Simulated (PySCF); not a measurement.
## Excited-state calculation of C7H5N3

The run: excited-state calculation of C7H5N3, SMILES C=C(C)C(C#N)(C#N)C#N. Method and program: TDDFT KT3/pcSseg-0, vertical, gas phase, core orbitals frozen in the response (PySCF 2.14.0).

The geometry comes from this level: GFN2-xTB. It belongs to a series of runs on one base structure; here: KT3/pcSseg-0; 6 states; conv 1e-06.

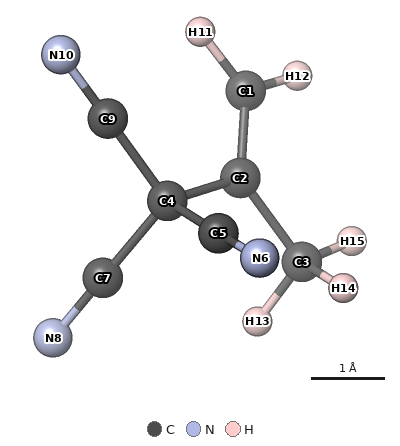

Fig. 1: The structure (ball-and-stick view, seen at a tilt; atoms are numbered from 1 in the order of the input). Bond lengths as drawn: C–C 1.32 to 1.54 Å, C–H 1.08 to 1.09 Å and C–N 1.14 Å.

**Results in brief**

| quantity | value |
| --- | --- |
| outcome | converged |
| total energy | −439.763599 hartree |
| HOMO | −7.90 eV |
| LUMO | −2.23 eV |
| dipole moment | 4.43 D |
| mean polarisability | 72.28 a.u. |
| lowest singlet excitation | 5.82 eV |
| hardware | 1 CPU thread, shared host |
| wall time | 22 s |
| peak memory | 0.47 GiB |

**Remarks**

Settings chosen away from the usual ones: KT3/pcSseg-0; 6 states; conv 1e-06.

**The input**
```
{"job": {"kind": "uv", "xc": "KT3", "basis": "pcSseg-0", "nstates": 6, "ntriplets": 2, "tda": false, "scf": {"conv": 1e-06}}, "charge": 0, "multiplicity": 1}
C      1.236144     0.515922    -1.266298
C      0.624626     0.048538    -0.193076
C      1.310207    -0.558807     0.987272
C     -0.906844     0.093828    -0.066450
C     -1.280493     0.875338     1.107828
N     -1.552643     1.493574     2.026406
C     -1.426245    -1.260768     0.089573
N     -1.812720    -2.327232     0.205478
C     -1.566464     0.689534    -1.221384
N     -2.094147     1.153900    -2.119262
H      0.711588     0.948331    -2.101588
H      2.308961     0.478264    -1.341826
H      0.973560    -1.584977     1.141540
H      1.084135     0.003898     1.894052
H      2.385921    -0.561354     0.835825
```

The first line tells a small driver script what to run in PySCF; the rest is the geometry in Å.

Command:
```bash
OMP_NUM_THREADS=1 python <driver script> task.json out
```

**The program's output**
```
final grid: 138296 points
cycle   1  E = -439.5993813596  dE =  1.494e+00  |g| = 8.302e-01  |ddm| = 4.863e+00
cycle   2  E = -437.9561666054  dE =  1.643e+00  |g| = 2.769e+00  |ddm| = 5.442e+00
cycle   3  E = -439.7511985167  dE = -1.795e+00  |g| = 2.148e-01  |ddm| = 4.043e+00
cycle   4  E = -439.7621177777  dE = -1.092e-02  |g| = 7.568e-02  |ddm| = 4.007e-01
cycle   5  E = -439.7635484643  dE = -1.431e-03  |g| = 1.346e-02  |ddm| = 1.595e-01
cycle   6  E = -439.7635809573  dE = -3.249e-05  |g| = 8.622e-03  |ddm| = 3.916e-02
cycle   7  E = -439.7635984881  dE = -1.753e-05  |g| = 1.519e-03  |ddm| = 1.148e-02
cycle   8  E = -439.7635987059  dE = -2.178e-07  |g| = 1.138e-03  |ddm| = 3.280e-03
cycle   9  E = -439.7635990354  dE = -3.295e-07  |g| = 1.613e-04  |ddm| = 1.476e-03
converged SCF energy = -439.7635990354

Static polarisability (au): isotropic 72.280, principal 63.558 69.839 83.442

Singlet excitations
state   eV       nm        f      main configurations
  1   5.8153    213.2   0.00003   H->L+1 1.00
  2   5.9877    207.1   0.00053   H->L+2 1.00
  3   6.0031    206.5   0.00521   H->L+3 0.93
  4   6.9850    177.5   0.17769   H->L 0.69, H->L+5 0.20
  5   7.2603    170.8   0.00027   H->L+4 0.92
  6   7.2779    170.4   0.00026   H-1->L 0.72, H-2->L 0.20

Triplet excitations (Tamm-Dancoff, eV): 4.5286 5.6577
```

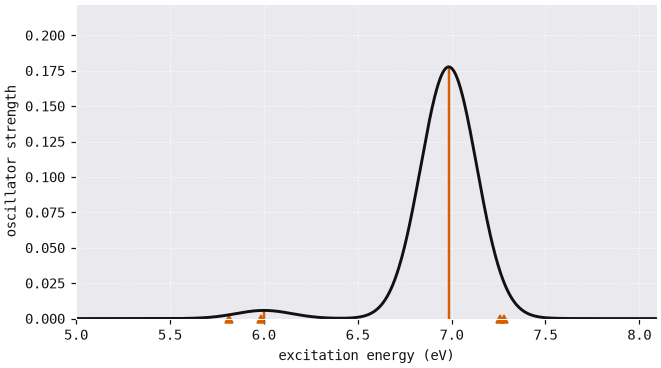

Fig. 2: Computed excitations as sticks (degenerate states added up, dark ones marked on the axis), with a Gaussian envelope of 0.35 eV full width at half maximum, scaled to the tallest. Of the 6 states the lowest lies at 5.82 eV (f = 0.000); the strongest line is at 6.99 eV, or 178 nm (f = 0.178).

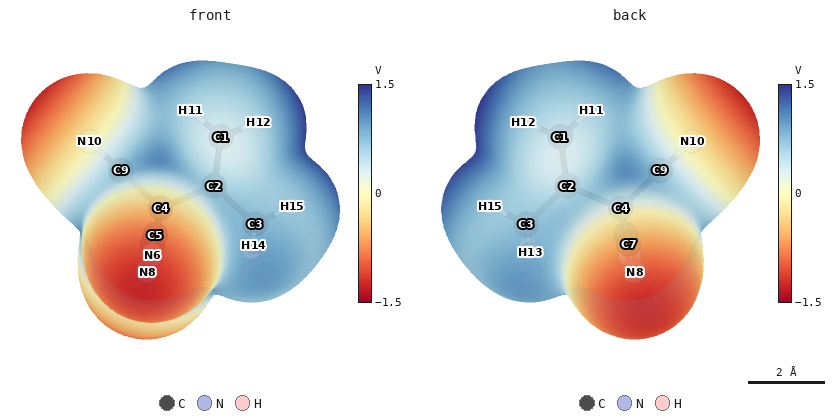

Fig. 3: The molecular electrostatic potential painted on the density surface at 0.001 e/bohr³, seen face on and from behind; red is negative and blue positive.

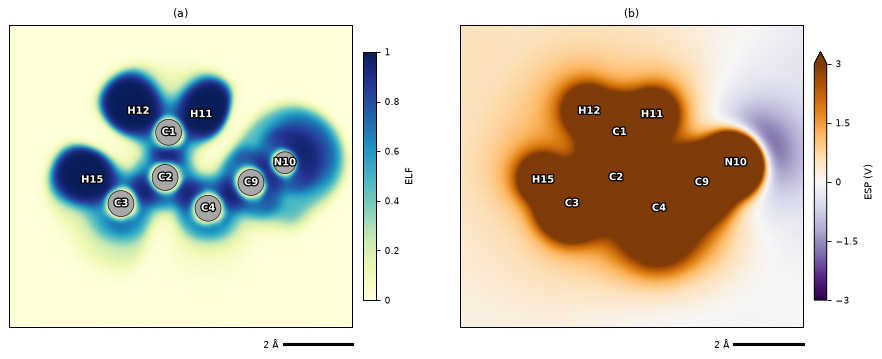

Fig. 4: (a) ELF; (b) electrostatic potential on the plane of atoms C1, C2 and C3. Grey discs, where drawn, cover atomic cores. Atoms in the plane: C, N and H. C–N (1.14 Å): the ELF peaks at about 0.90 between the atoms (a multiple bond by its length, whose ELF region spreads away from the axis). C–C (1.32 Å): the ELF peaks at about 0.95 between the atoms (a multiple bond by its length, whose ELF region spreads away from the axis). C–H (1.08 Å): the ELF climbs to about 1 towards the hydrogen, as it does in any bond to H (a covalent bond by its length).

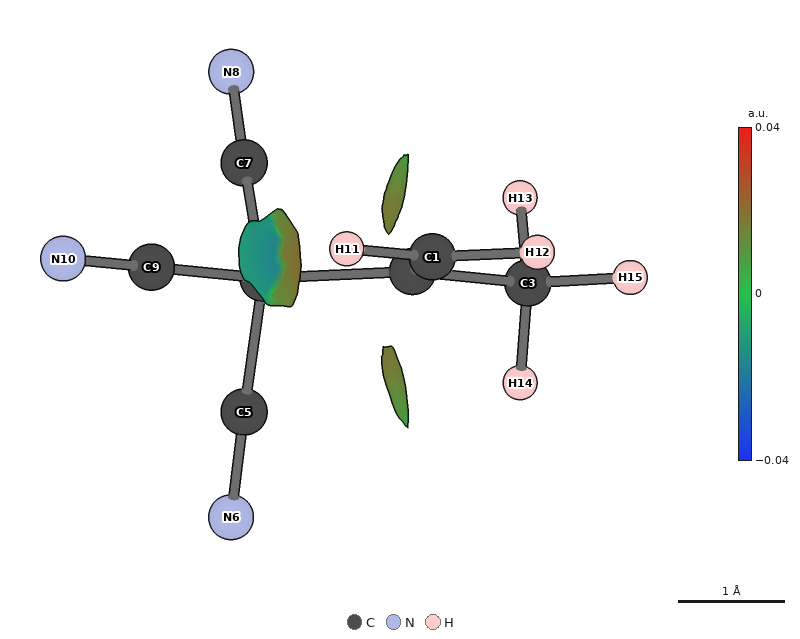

Fig. 5: Non-covalent interaction (NCI) plot: the surface where the reduced density gradient is 0.5, for densities under 0.05 a.u., coloured by sign(λ₂)ρ; seen from the side. Between H13 and C3 on one side and C7 and C4 on the other: a weak, van der Waals-like contact (green) Between H14 and C3 on one side and C5 and C4 on the other: a weak, van der Waals-like contact (green)

Hardware: one thread of Arm Neoverse V1. The machine was shared with other jobs.
